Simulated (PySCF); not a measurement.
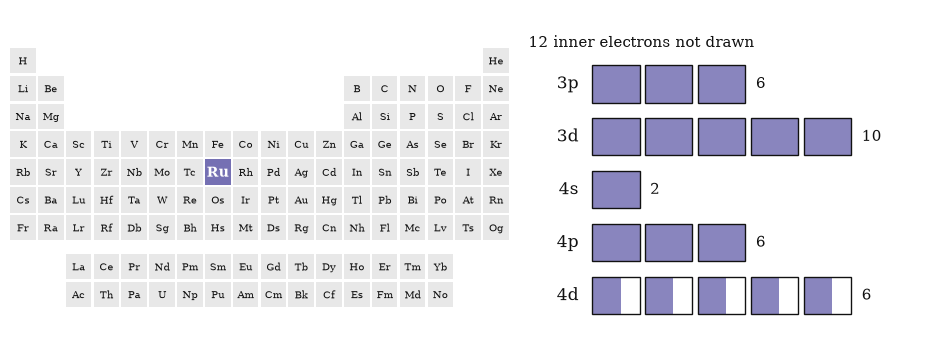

**Figure 1.** Left, the place of ruthenium in the periodic table; right, the outer shells of the nominal configuration: a box for each of the 2l + 1 orbitals, shaded by the share of the shell that is filled, with the electron count at the right.

## Atomic calculation for Ru²⁺

Ru²⁺, configuration 1s2 2s2 2p6 3s2 3p6 3d10 4s2 4p6 4d6, multiplicity 5. Computed at this level: unrestricted r2SCAN, jorge-DZP-DKH, spin-free X2C-1e, Gaussian nucleus (PySCF).

### The input
```python
from pyscf import gto, scf, dft, mp, cc
import basis_set_exchange as bse
mol = gto.M(atom="Ru 0 0 0", charge=2, spin=4, symmetry="D2h",
            basis=gto.basis.parse(bse.get_basis("jorge-DZP-DKH", elements=["Ru"], fmt="nwchem", header=False)),
            nucmod="G")
mf = dft.UKS(mol, xc="R2SCAN").sfx2c1e()
mf.irrep_nelec = {'Ag': (8, 6), 'B1g': (2, 2), 'B2g': (2, 1), 'B3g': (2, 1), 'B1u': (3, 3), 'B2u': (3, 3), 'B3u': (3, 3)}
mf.kernel()
```

The script is an equivalent of what the driver set up; the driver started from orbitals of its own, so the log can be shorter than this script's would be, and it computed the properties (radii, ⟨L²⟩, response) afterwards. It also set what the script leaves out: ang = 26. It held the occupations shell by shell, which the script's counts by irreducible representation don't always enforce.

Hardware: 1 thread of Intel Xeon, 163 GiB of memory available, shared host.

Launched within a batch (the task file carries these settings):
```bash
OMP_NUM_THREADS=1 python <driver script> TASK.json OUT
```

### The program's output (extracts)
```
damping factor = 0
level_shift factor = 0
DIIS = <class 'pyscf.scf.diis.CDIIS'>
diis_start_cycle = 1
diis_space = 10
diis_damp = 0
SCF conv_tol = 1e-09
SCF conv_tol_grad = None
number electrons alpha = 23  beta = 19
XC functionals = R2SCAN
    J. W. Furness, A. D. Kaplan, J. Ning, J. P. Perdew, and J. Sun.,  J. Phys. Chem. Lett. 11, 8208-8215 (2020)
    J. W. Furness, A. D. Kaplan, J. Ning, J. P. Perdew, and J. Sun.,  J. Phys. Chem. Lett. 11, 9248-9248 (2020)
    J. W. Furness, A. D. Kaplan, J. Ning, J. P. Perdew, and J. Sun.,  J. Phys. Chem. Lett. 11, 8208-8215 (2020)
    J. W. Furness, A. D. Kaplan, J. Ning, J. P. Perdew, and J. Sun.,  J. Phys. Chem. Lett. 11, 9248-9248 (2020)
cycle= 1 E= -4527.52956303955  delta_E= -0.00853  |g|= 0.0149  |ddm|= 0.169
cycle= 2 E= -4527.52963818585  delta_E= -7.51e-05  |g|= 0.00464  |ddm|= 0.0228
cycle= 3 E= -4527.52964507858  delta_E= -6.89e-06  |g|= 0.000424  |ddm|= 0.0048
cycle= 4 E= -4527.52964515798  delta_E= -7.94e-08  |g|= 4.21e-05  |ddm|= 0.000767
cycle= 5 E= -4527.52964516027  delta_E= -2.3e-09  |g|= 3.19e-06  |ddm|= 0.000152
cycle= 6 E= -4527.52964516028  delta_E= -9.09e-12  |g|= 3.83e-07  |ddm|= 6.47e-06
converged SCF energy = -4527.52964516028  <S^2> = 6.0025381  2S+1 = 5.0010151
```

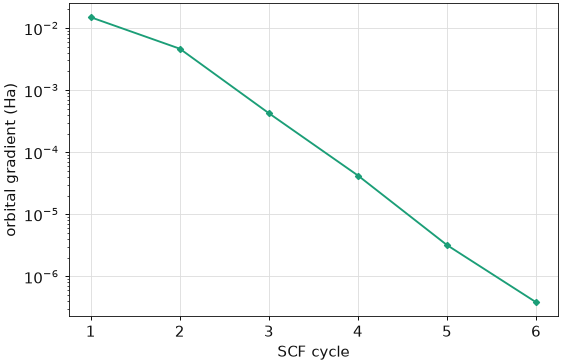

**Figure 2.** Convergence: orbital gradient against the SCF cycle. The residual falls at every step. It goes from 0.015 to 3.8×10⁻⁷ in 6 steps.

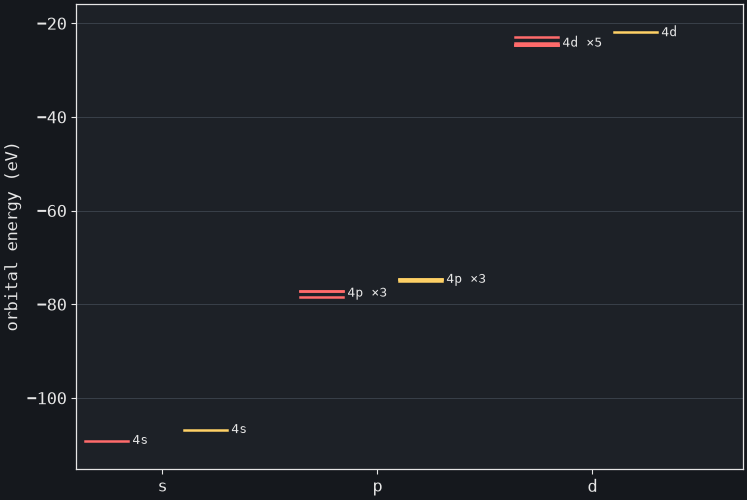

**Figure 3.** Orbital energies of the mean field, from the top down to −109.1 eV, by angular momentum, α spin at the left of each column and β at the right; ×n counts the orbitals under one label. The highest filled orbital is 4d β at −21.9 eV, the lowest empty one s α at −19.3 eV.

### What the run reported

```
      quantity               value
       outcome           converged
  total energy  −4527.5296 hartree
          ⟨S²⟩               6.003
          ⟨L²⟩                6.05
SCF iterations                   6
```

### What is odd here

This input holds a deliberate oddity: angular grid far too coarse. The program ran to the end. Its numbers are those of this setting; this run alone doesn't show how far the oddity moves them.

Run time: the PySCF run behind this took 0.12 s (wall time) on one thread of Intel Xeon Platinum 8559C. The machine was shared with other jobs. Work shared with other runs, such as the integrals, isn't counted.
